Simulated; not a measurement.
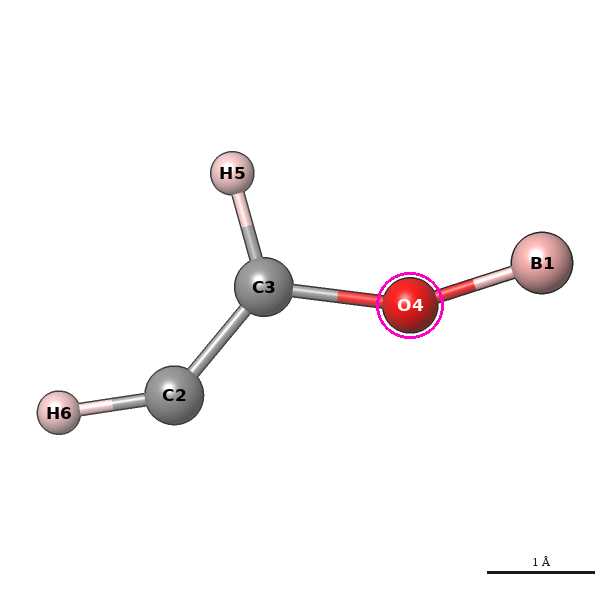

Orthographic view. Distant atoms are faded towards the background colour. The species is neutral and a spin doublet. Computed geometry: PBE-D4/def2-SVP optimisation. No frequency run is at hand to confirm it as a minimum.

**Which atoms are bonded to the circled atom?**

The circled atom is O4; it is bonded to B1, C3.

**What is the shortest path along bonds from the circled atom to H6?**

O4–C3–C2–H6, 3 bonds; through space the two are 3.45 Å apart.

**Which two atoms are farthest apart in space?**

B1 and H6, 4.74 Å.

Run time: the run behind this (6 atoms in its input) needed 9.5 s (wall time) on 2 threads of AMD EPYC 9B45. The host was shared, and the program was a development build.
